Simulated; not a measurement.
# Layer-resolved density of states of 2H-MoS₂ bilayer, 2H (AA')

The density of states of 2H-MoS₂ bilayer, 2H (AA'), projected onto the atoms of each layer (PBE-D3(BJ), 18 × 18 k-points in the plane). Symbols along the top name the layers, the dashed line is the valence edge. The brightest or darkest 1 % of values share one colour.

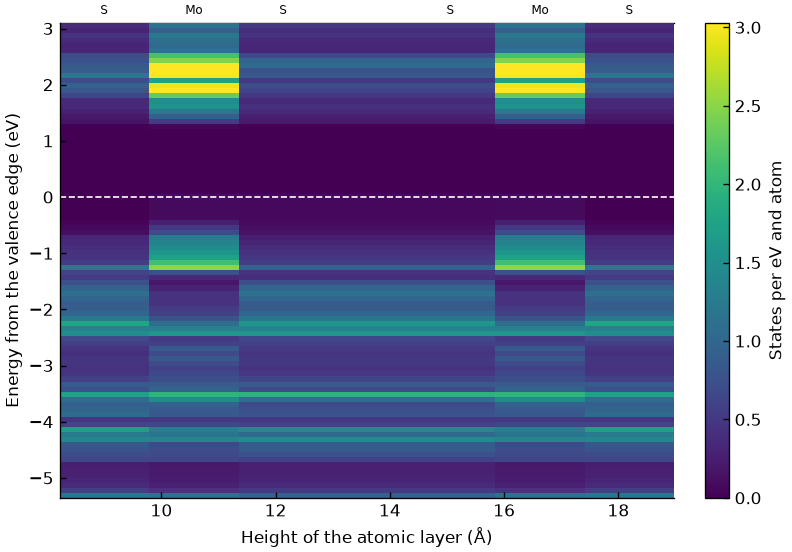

On this mesh of k-points the gap is 1.21 eV, and no layer has states in it. In the top 1 eV of the valence band the Mo layers at 10.6 and 16.6 Å have the most states per atom (0.63 per eV), in the lowest 1 eV of the conduction band the Mo layers at 10.6 and 16.6 Å (1.64). Only some of the empty bands were computed, so the map stops below the last of them and may lack states near its top.

The run (SCF, bands and DOS, PBE-D3(BJ), MoS2, 6 atoms, k-mesh 18×18×1, cutoff 420 eV) took 21 s on 4 threads of Arm Neoverse V2, shared host.
